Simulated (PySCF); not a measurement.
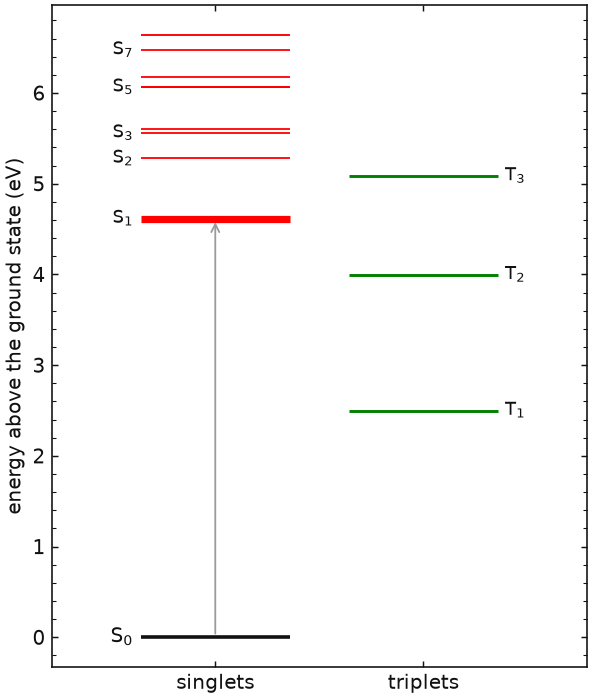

State diagram of C₆H₇Cl, SMILES C=C/C=C\C(=C)Cl. Vertical TDDFT excitations, B3LYP/def2-SVPD in PySCF, at a GFN2-xTB geometry (no frequency check), gas phase. Triplets in the Tamm-Dancoff approximation; only the lowest 8 singlets and 3 triplets were computed. Thicker singlet lines are brighter; the arrow marks the brightest.

Q: What character does the calculation give T1?

A: Mainly HOMO → LUMO (96 %).

Q: What are the energy, strength and character of the state that the arrow marks?

A: S1 at 4.62 eV (269 nm), f = 0.828, mainly HOMO → LUMO (98 %).

Q: What is the vertical gap between S1 and T1?

A: 2.12 eV: S1 at 4.62 eV, T1 at 2.50 eV.

Caveats: states above the negative HOMO energy depend on the basis; the tight-binding geometry is rougher than a DFT one and adds to the error; one conformer of a flexible molecule; core orbitals are frozen in the response.

The TDDFT B3LYP/def2-SVPD run behind this (14 atoms in its input) needed 29 s (wall time) on one thread of Arm Neoverse V2, with a peak memory of 0.8 GiB. The host was shared, so the time is rough.
